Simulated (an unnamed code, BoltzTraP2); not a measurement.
Consider Ca2TeSe (invented, alpha-NaFeO2 type), space group R-3m.

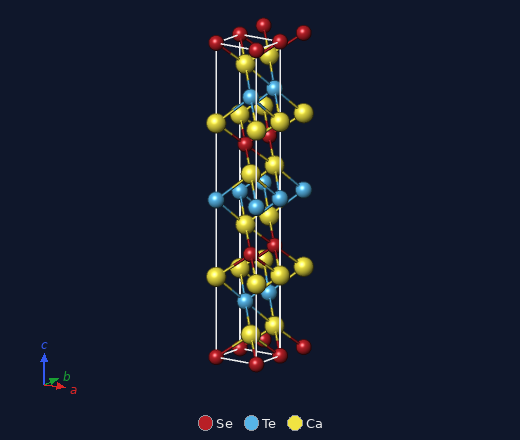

The structure (selenium red, tellurium blue, calcium yellow). Bonds to atoms that aren't drawn are left out. 1×2×1 conventional cells are drawn. Some periodic images of atoms are drawn too.

It takes space group R-3m (No. 166, trigonal). Conventional cell: a = 4.293 Å, b = 4.293 Å, c = 21.130 Å, α = 90.00°, β = 90.00°, γ = 120.00°. Se has 6 Ca at 2.97 Å nearest. Te has 6 Ca at 3.11 Å nearest. Nearest to Ca lie 3 Se at 2.97 Å and 3 Te at 3.11 Å. Farther neighbours and most contacts between anions are not listed.

```xyz
4
Lattice="2.1464 1.2392 7.0432 -2.1464 1.2392 7.0432 0.0000 -2.4784 7.0432" Properties=species:S:1:pos:R:3 pbc="T T T"
Se    2.1464    1.2392    7.0432
Te    0.0000    0.0000   10.5648
Ca    0.0000    0.0000    5.3992
Ca    0.0000    0.0000   15.7304
```

Computed with the unnamed code: DFT PBEsol, scalar-relativistic, plane waves, PAW. Settings: cutoff 420 eV, 9×9×9 k-mesh, fixed occupations. The relaxation-time mobilities include in-scattering, computed again from the inputs after a first pass without it. The continuum model cannot tell whether a carrier traps itself on a few atoms, as holes do in many halides and oxides. Two models stand side by side: the polaron model dresses the carrier and counts polar modes alone, while the relaxation-time model keeps the bare mass and adds acoustic and impurity scattering, so their mobilities need not agree. Hellwarth's formula also reads low where kT is well under the phonon energy, by about 3kT/2ħω.

Question: What does the calculation give for the Born charge (rows field, columns displacement)?

Neutrality makes the Born charges add up to zero. Symmetry leaves 3 kinds of site among the 4 atoms, and equivalent atoms share their principal values. Mean Born charge (rows field, columns displacement): Se1 -2.47, Te2 -2.28, Ca3 2.37 e.

Born charge (rows field, columns displacement) (e), principal values of the symmetric part by kind of site:

```csv
atom,atoms with these values,low,middle,high,mean
Se1,1,-2.47,-2.47,-2.47,-2.47
Te2,1,-2.31,-2.27,-2.27,-2.28
Ca3,2,2.37,2.37,2.39,2.37
```

In full for Se1:

```
-2.47  0.00  0.00
 0.00 -2.47  0.00
 0.00  0.00 -2.47
```

Measured cost of this study's runs, whether or not they are used above (Ca2TeSe, 4 atoms), all on 2 threads of Intel Xeon Platinum 8488C (Sapphire Rapids), shared host:

| program | run | level | k-mesh | cutoff | dense mesh | runs | wall time |
| --- | --- | --- | --- | --- | --- | --- | --- |
| unnamed code | SCF | PBEsol | 6×6×6 to 9×9×9 | 420 eV | – | 2 | 2.2 to 5.9 s each |
| unnamed code | cell relaxation | PBEsol | 6×6×6 to 9×9×9 | 420 eV | – | 3 | 11 to 24 s each |
| unnamed code | SCF, dense-mesh levels and bands, from a saved state | PBEsol | 9×9×9 | 420 eV | 12×12×12 to 18×18×18 | 2 | 12 to 26 s each |
| unnamed code | SCF and states at listed k-points, from a saved state | PBEsol | 9×9×9 | 420 eV | – | 1 | 8.6 s |
| BoltzTraP2 | BoltzTraP2 interpolation and integration | PBEsol | – | – | 12×12×12 to 18×18×18 | 2 | 4.1 to 9.1 s each |
| unnamed code | relaxation of atoms and states at listed k-points | PBEsol | 6×6×6 | 420 eV | – | 6 | 6.7 to 13 s each |
| unnamed code | relaxation of atoms | PBEsol | 6×6×6 | 420 eV | – | 1 | 3.5 s |
| unnamed code | DFPT phonons | PBEsol | 9×9×9 | 420 eV | – | 1 | 6.6 min |
| unnamed code | SCF | LDA | 9×9×9 | 420 eV | – | 1 | 5.8 s |
| unnamed code | SCF, dense-mesh levels and bands, from a saved state | LDA | 9×9×9 | 420 eV | 18×18×18 | 1 | 26 s |
| unnamed code | SCF and states at listed k-points, from a saved state | LDA | 9×9×9 | 420 eV | – | 1 | 8.4 s |
| BoltzTraP2 | BoltzTraP2 interpolation and integration | LDA | – | – | 18×18×18 | 1 | 6 s |
| unnamed code | SCF, dense-mesh levels and bands, from a saved state (altered settings) | PBEsol | 9×9×9 | 250 eV to 420 eV | 6×6×6 to 12×12×12 | 2 | 6.4 to 6.9 s each |
| BoltzTraP2 | BoltzTraP2 interpolation and integration (altered settings) | PBEsol | – | – | 6×6×6 to 12×12×12 | 2 | 3.4 to 4.1 s each |
| unnamed code | SCF (altered settings) | PBEsol | 9×9×9 | 250 eV | – | 1 | 2.9 s |
| unnamed code | SCF and states at listed k-points, from a saved state (altered settings) | PBEsol | 9×9×9 | 250 eV | – | 1 | 4.3 s |

[Launcher and loader lines and one remark on files are left out of these logs.]

[Logs are printed without paths, hosts, clocks, repeated set-up lines and the standing remarks that a program may print on its own settings, such as how far it seeks lower states.]

[Hosts, paths, dates, database ids (printed as entryN), source tags and the programs' standing remarks are cut or masked in the printed files.]
